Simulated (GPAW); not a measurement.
## Nb chain with one bond drawn out by 0.2 Å: current against bias, fitted and tested on a withheld row

System: Nb chain with one bond drawn out by 0.2 Å, 14 Nb in the cell. Cell as run: a = 9.000, b = 9.000, c = 33.100 Å, angles 90.0, 90.0, 90.0°, 14 atoms. From the study “Conductance along a series: a Nb chain with one bond drawn out”.

Method: GPAW LCAO, PAW setups; Landauer transmission from Green's functions with principal layers (ASE), zero bias; GPAW LCAO, PAW setups; Landauer transmission from Green's functions with principal layers (ASE), zero bias (GPAW 26.7.0). Settings shared by all rows: stretch 0.2 Å, DZP basis, PBE, grid spacing 0.2 Å, smearing width 0.1 eV, energies (-3, 3, 0.075) eV, broadening 0.0001 eV, 10 k-points along the leads, period 11.75 Å, temperature 500 K. The geometry was built from estimated bond lengths and not relaxed, so the numbers describe this model structure. The run had no spin polarisation, so a magnetic state, which chains and small molecules with open shells often have, wasn't tested. The currents use the zero-bias T(E) throughout, which holds only while the bias is small against the distance to the nearest feature. Atomic orbitals end short of the vacuum, so tunnelling across a wide gap comes out too low.

Current through one cell, from the zero-bias transmission, 0.2. The runs together.

The table, with one value held back:

```
bias (V)  current (μA)
     0.1          44.0
     0.2          87.9
     0.5             ?
       1         409.6
     1.5         588.7
       2         764.2
```

Choose a law, fit it, and give the withheld current (bias = 0.5 V).

**Law.** With a transmission fixed at zero bias and a window split evenly, the current is odd in the bias: the first term is the conductance and the next ones follow the change of the transmission across the window. In symbols, I = c1 V + c3 V³ + c5 V⁵, with current in μA.

**Fit.** Least squares on 5 rows gives c1 = 432.098, c3 = -24.533 and c5 = 3.0109.

```
bias (V)  computed     fit  computed − fit
     0.1      44.0   43.19            0.81
     0.2      87.9   86.22            1.68
       1     409.6  410.58           -0.98
     1.5     588.7  588.21            0.49
       2     764.2  764.28           -0.08
```

In this fit the linear term is a conductance of 5.58 G₀ (G₀ = 77.48 μS).

**Prediction.** At bias = 0.5 V the law predicts 213.08 μA. The computed value is 217.5 μA, 4.42 above the prediction (2.1 % of it). The row lies between fitted rows, so this is an interpolation. The miss is 4.6 times the rms residual of the fit, 0.97.

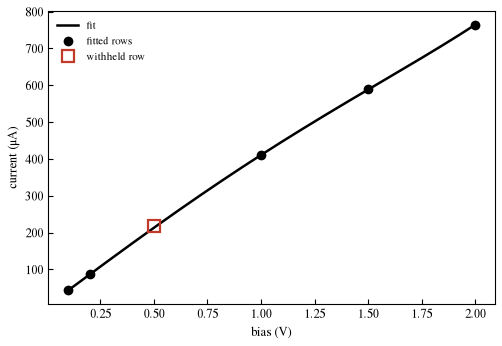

The rows, the fitted law and the withheld row.

Cost of the run (GPAW, transmission, PBE, LCAO, Nb, 14 atoms, k-mesh 1×1×3, basis dzp, transverse mesh 1×1): 3 min of wall time on 1 thread of Arm Neoverse V2, shared host.

[Logs are printed without paths, hosts, clocks, repeated set-up lines and the standing remarks that a program may print on its own settings, such as how far it seeks lower states.]

[Hosts, paths, dates, database ids (printed as entryN), source tags and the programs' standing remarks are cut or masked in the printed files.]
